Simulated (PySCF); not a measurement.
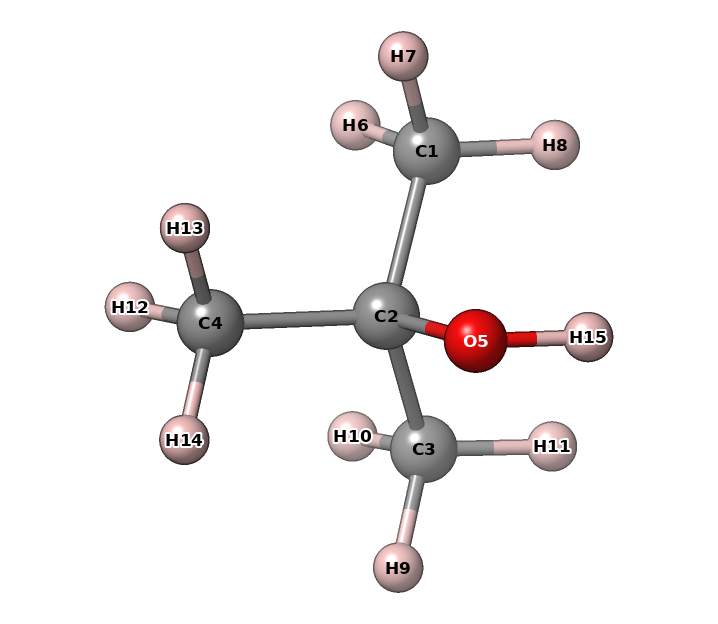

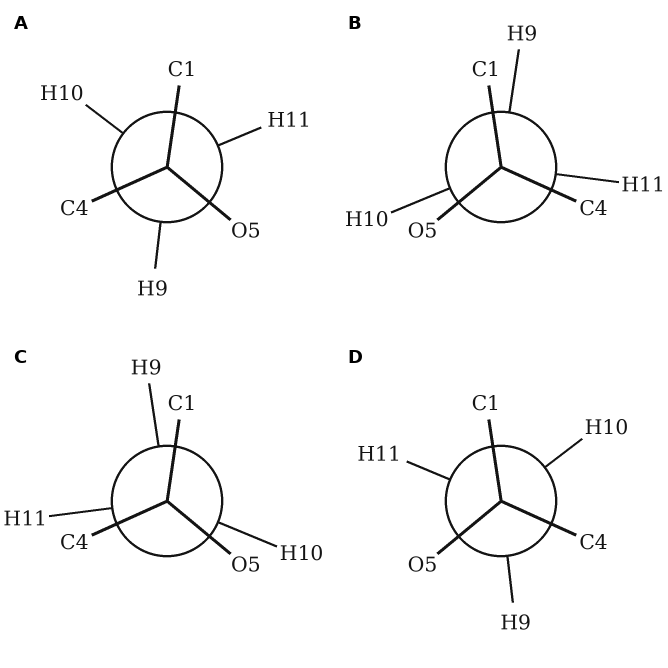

Depth is shown by fading: the farther an atom, the more it takes the colour of the background. Bonds that would overlap in a projection are set slightly apart. The geometry was computed by an optimisation with PBE0-D3(BJ)/def2-SVP. No frequency run is at hand to confirm it as a minimum.

Question: Which Newman projection shows the view along C2–C3, with C2 in front?

Answer: A. The torsion angle O5–C2–C3–H9 is 57°, synclinal (gauche).

Run time: the PBE0-D3(BJ)/def2-SVP geometry optimisation behind this (15 atoms in its input) needed 34 s of wall time on one thread (processor not recorded).
